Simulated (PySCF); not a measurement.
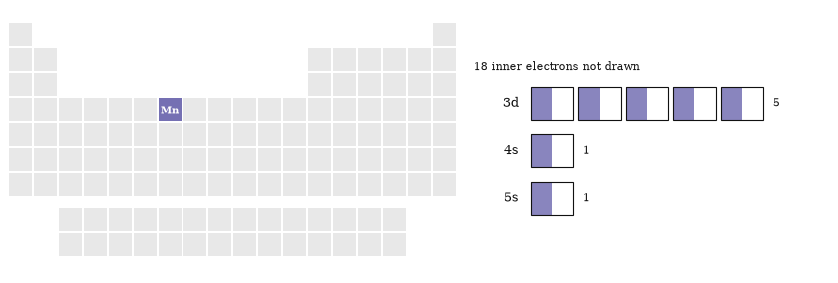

**Figure 1.** Left, the place of manganese in the periodic table; right, the outer shells of the nominal configuration: a box for each of the 2l + 1 orbitals, shaded by the share of the shell that is filled, with the electron count at the right.

# Atomic calculation for Mn

System: Mn, configuration 1s2 2s2 2p6 3s2 3p6 3d5 4s1 5s1, multiplicity 8.
Method: unrestricted PBE0, aug-cc-pVQZ, non-relativistic, point nucleus (PySCF).

### Input
```python
from pyscf import gto, scf, dft, mp, cc
import basis_set_exchange as bse
mol = gto.M(atom="Mn 0 0 0", charge=0, spin=7, symmetry="D2h",
            basis=gto.basis.parse(bse.get_basis("aug-cc-pVQZ", elements=["Mn"], fmt="nwchem")))
mf = dft.UKS(mol, xc="PBE0")
mf.irrep_nelec = {'Ag': (7, 3), 'B1g': (1, 0), 'B2g': (1, 0), 'B3g': (1, 0), 'B1u': (2, 2), 'B2u': (2, 2), 'B3u': (2, 2)}
mf.kernel()
```

The script is an equivalent of what the driver set up; the driver started from orbitals of its own, so the log can be shorter than this script's would be, and it computed the properties (radii, ⟨L²⟩, response) afterwards. It held the occupations shell by shell, which the script's counts by irreducible representation don't always enforce.

### The program's output (extracts)
```
damping factor = 0
level_shift factor = 0
DIIS = <class 'pyscf.scf.diis.CDIIS'>
diis_start_cycle = 1
diis_space = 10
diis_damp = 0
SCF conv_tol = 1e-09
SCF conv_tol_grad = None
number electrons alpha = 16  beta = 9
XC functionals = PBE0
    C. Adamo and V. Barone.,  J. Chem. Phys. 110, 6158 (1999)
    M. Ernzerhof and G. E. Scuseria.,  J. Chem. Phys. 110, 5029 (1999)
cycle= 1 E= -1150.62546198283  delta_E= -0.00864  |g|= 0.0358  |ddm|= 1.16
cycle= 2 E= -1150.6255095273  delta_E= -4.75e-05  |g|= 0.0401  |ddm|= 0.321
cycle= 3 E= -1150.62580158827  delta_E= -0.000292  |g|= 0.00162  |ddm|= 0.0959
cycle= 4 E= -1150.62580698869  delta_E= -5.4e-06  |g|= 0.000579  |ddm|= 0.142
cycle= 5 E= -1150.62580763307  delta_E= -6.44e-07  |g|= 0.000112  |ddm|= 0.0545
cycle= 6 E= -1150.62580769606  delta_E= -6.3e-08  |g|= 1.13e-05  |ddm|= 0.0216
cycle= 7 E= -1150.62580769732  delta_E= -1.26e-09  |g|= 6.24e-07  |ddm|= 0.00347
cycle= 8 E= -1150.62580769732  delta_E= -3.41e-12  |g|= 7.59e-09  |ddm|= 5.25e-05
converged SCF energy = -1150.62580769732  <S^2> = 15.750183  2S+1 = 8.0000459
```

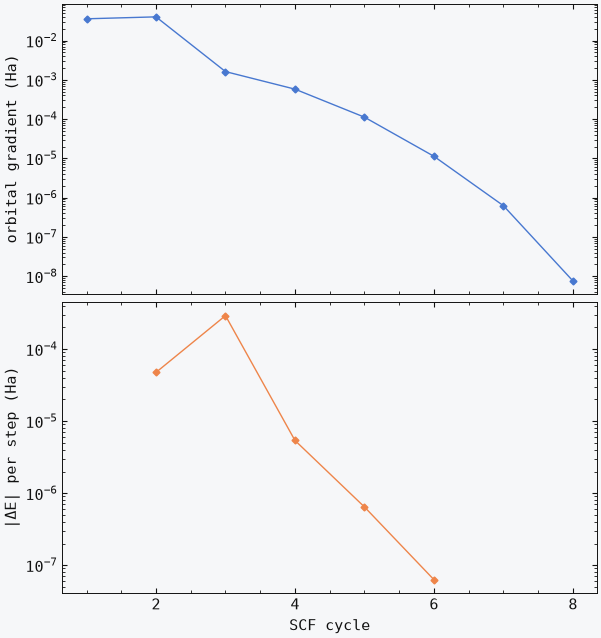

**Figure 2.** Convergence: orbital gradient and change of the energy from step to step (the smallest changes aren't drawn) against the SCF cycle. The residual falls almost steadily, with no more than small rises or pauses. It goes from 0.036 to 7.6×10⁻⁹ in 8 steps.

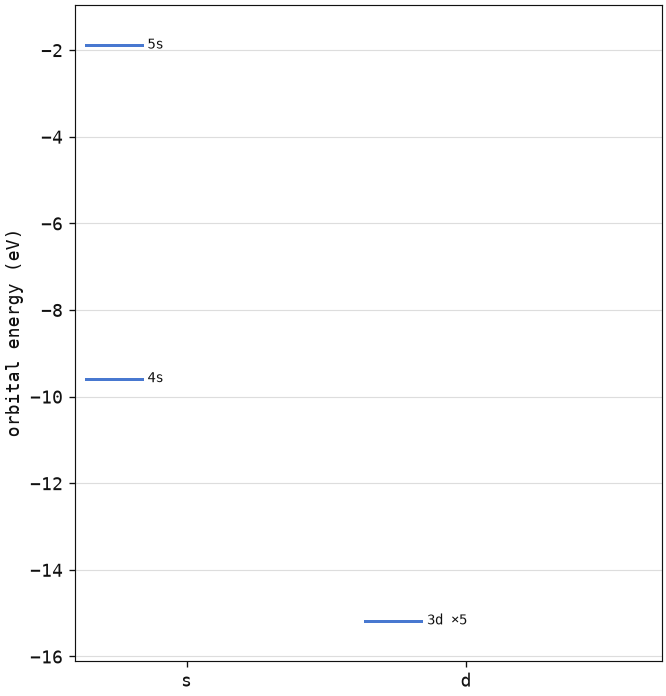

**Figure 3.** Orbital energies of the mean field, from the top down to −15.2 eV, by angular momentum, α spin at the left of each column and β at the right; ×n counts the orbitals under one label. Empty levels that the record names by l alone aren't drawn. The highest filled orbital is 5s α at −1.88 eV, the lowest empty one d β at −5.05 eV.

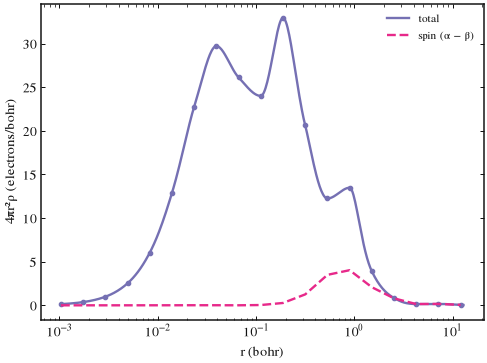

**Figure 4.** Spherically averaged radial density 4πr²ρ of the mean field and its spin part; markers are the stored points, which are sparse, and the line is a monotone interpolation between them. The largest stored value is 32.9 electrons/bohr at r = 0.19 bohr. Root-mean-square radii of the shells: 2s 0.306, 3s 0.925, 3p 0.989, 3d 1.31, 4s 3.02, 5s 8.78 bohr.

### Summary

| quantity | value |
| --- | --- |
| outcome | converged |
| total energy | −1150.6258 hartree |
| kinetic energy | 1149.1043 hartree |
| ⟨S²⟩ | 15.750 |
| SCF iterations | 8 |
| hardware | 1 CPU thread, shared host |
| CPU time | 87 s (integrals apart) |

### Notes

The driver held the occupations shell by shell, and empty p levels lie below the filled 5s. This is not the ground configuration of the species. To bear in mind: unstable response matrix: no polarizability.
